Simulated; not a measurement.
# Electron bands of In₂S₂ monolayer in an electric field

In₂S₂ monolayer; a = 3.874 Å in the plane. Computed with PBE (a plane-wave cutoff of 420 eV and 12 × 12 × 1 k-points). The field stands at right angles to the layer. Each panel has its zero at its own valence-band top.

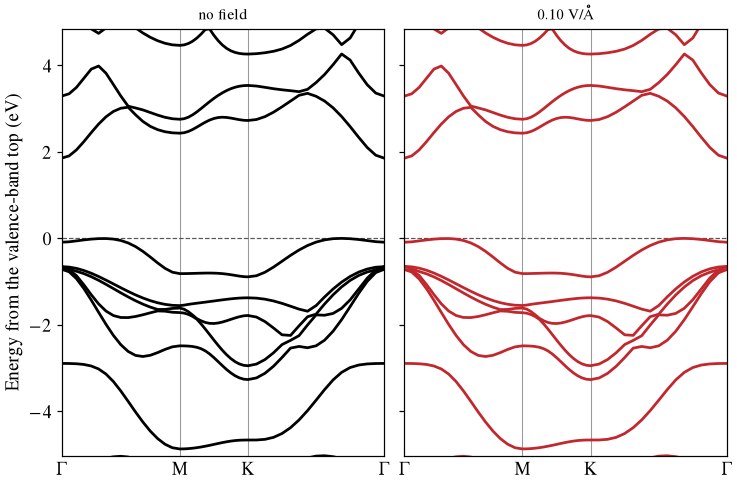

| field | gap on the path (eV) | smallest vertical gap (eV) | valence top | conduction bottom |
| --- | --- | --- | --- | --- |
| no field | 1.86 | 1.95 | between Γ and K (about 31 % of the way from Γ) | Γ |
| 0.10 V/Å | 1.86 | 1.95 | between Γ and K (about 31 % of the way from Γ) | Γ |

The gap on this path changes by less than 0.01 eV. PBE as a rule gives too small a gap, so the measured one is probably larger. Spin–orbit coupling is left out.

Wall times of the underlying runs (PBE-D3(BJ), InS, 4 atoms, k-mesh 12×12×1, cutoff 420 eV), all on 2 threads of Intel Xeon 6975P-C (Granite Rapids), shared host:

| run | wall time |
| --- | --- |
| SCF, bands and DOS | 7.5 s |
| SCF and bands | 8.2 s |
